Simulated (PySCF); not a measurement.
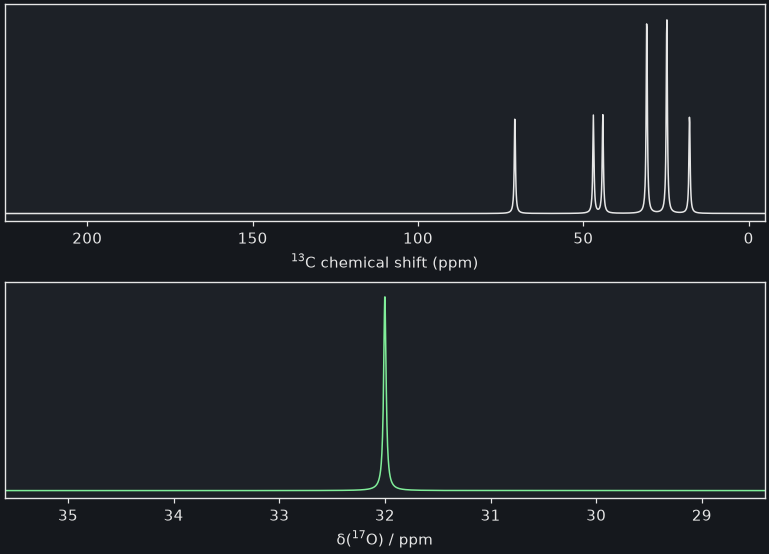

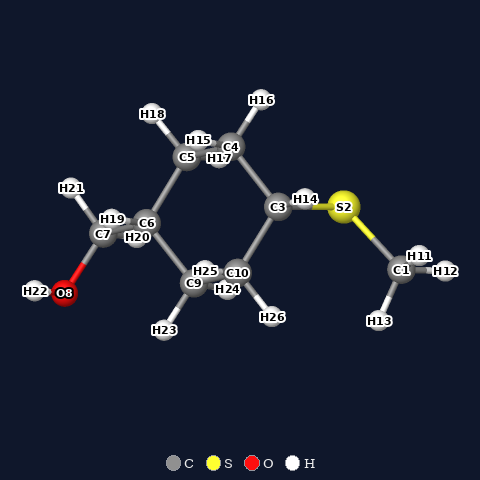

Spectrum and numbered structure of C₈H₁₆OS, SMILES CS[C@H]1CC[C@@H](CO)CC1. GIAO shifts, ωB97X-D/pcSseg-1 in PySCF 2.14.0, at a PBE0-D3(BJ)/def2-SVP geometry (no frequency check), against TMS for ¹³C and H₂O for ¹⁷O computed at the same level (¹⁷O: a single water molecule, while the usual scale starts at liquid water and gives values some tens of ppm lower). Gas phase, fully decoupled, line heights follow the number of nuclei, widths are arbitrary (no quadrupolar broadening); values of one conformer, averaged over nuclei that symmetry, rotation about single bonds or ring flips exchange, these motions taken as fast; other conformers aren't averaged in.

Q: Assign the ¹³C signals to the numbered atoms.

A:
```
δ (ppm)  nuclei    atoms
   70.7       1       C7
   46.9       1       C3
   44.1       1       C6
   30.8       2  C4, C10
   24.8       2   C5, C9
   17.9       1       C1
```

Q: Where does the ¹⁷O line lie?

A: At 32.0 ppm (O8).

The wB97X-D/pcSseg-1 NMR shielding run behind this (26 atoms in its input) took 2.6 min of wall time on one thread of Arm Neoverse N1, with a peak memory of 1.4 GiB. The host was shared, so the time is rough.
